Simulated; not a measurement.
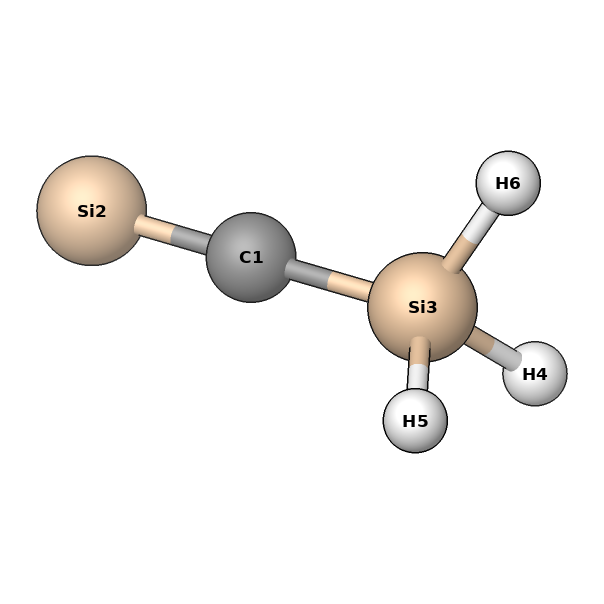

Numbered structure. State: charge −1, singlet. The computed structure is the end point of a PBE-D4/def2-SVPD optimisation. No frequency run is at hand to confirm it as a minimum.

Q: What is the geometry at Si3?

A: Si3 has 4 neighbours (C1 at 1.80, H4 at 1.53, H5 at 1.53, H6 at 1.53 Å); the arrangement is tetrahedral.

Q: Describe the coordination of atom 1.

A: C1 has 2 neighbours (Si2 at 1.67, Si3 at 1.80 Å); the arrangement is linear.

Cost: the calculation behind this (6 atoms in its input) needed 14 s on 2 threads of Arm Neoverse V2. The host was shared, so the time is rough. The program was a development build.
